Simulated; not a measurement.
This input was run:

```
crystal:
  lattice:
    - [4.636008, 0.0, 0.0]
    - [2.318004, -7.514368, 0.0]
    - [0.0, 0.0, -7.329804]
  atoms:
    - { symbol: K, position: [0.39647, 0.20706, 0.25] }
    - { symbol: K, position: [0.60353, 0.79294, 0.75] }
    - { symbol: I, position: [0.29755, 0.4049, 0.75] }
    - { symbol: I, position: [0.70245, 0.5951, 0.25] }
    - { symbol: Cu, position: [0.88317, 0.23366, 0.75] }
    - { symbol: Cu, position: [0.11683, 0.76634, 0.25] }
    - { symbol: Cl, position: [0.0, 0.0, 0.5] }
    - { symbol: Cl, position: [0.0, 0.0, 0.0] }
  symmetry: { tolerance: 0.0003 }
kpoints:
  mp_grid: { grid: [6, 4, 4], shift: [0, 0, 0] }
  band_path:
    path:
      - [0.0, 0.0, 0.0]
      - [0.5, 0.0, 0.0]
      - [0.5, 0.0, -0.5]
      - [0.0, 0.0, -0.5]
      - [0.0, -0.5, -0.5]
    npoints: 13
magnetization:
  spin_polarized: false
scf:
  occupations: { method: fermi_dirac }
  lower_state_search: "off"
  max_iter: 200
hamiltonian:
  pseudopotentials: { kind: paw }
  xc: pbe
basis:
  ecutwfc: 420
  fft_grid_basis: typed
output:
  forces: true
  stress: true
  eigenvalues: true
  bader: true
  populations: true
  elf: true
  write_potential: true
  volumetric_format: npy
  dos:
    e_range: [-12, 8]
    de: 0.05
    projected: { site_lists: { Cl: [Cl], Cu: [Cu], I: [I], K: [K] } }
checkpoint:
  read: saved_state
```

What Bader charges does it give?

The Bader charges are K +0.86 e, Cu +0.43 e, I −0.54 e and Cl −0.75 e. Summed over the cell, K gives up most (1.7 e) and Cl takes most (1.5 e).

The structure was built from a prototype or by substitution, so it need not be a known phase. The atoms aren't at rest in this cell (largest force 0.3 eV/Å), so the relaxed material can differ.

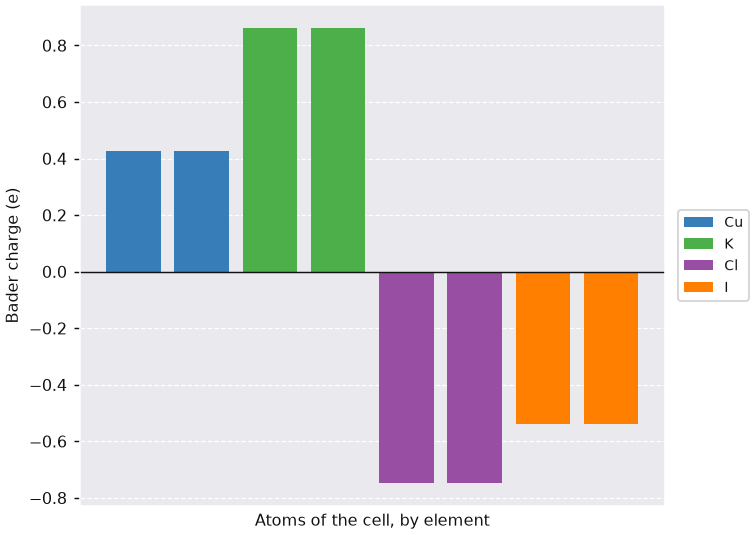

Bader charges of the atoms (positive: electrons lost).

Figure made from data computed with an electronic-structure code.

Timing: the run behind this (8 atoms in its input) took 2.3 min of wall time on one thread (processor not recorded). The program was a development build.
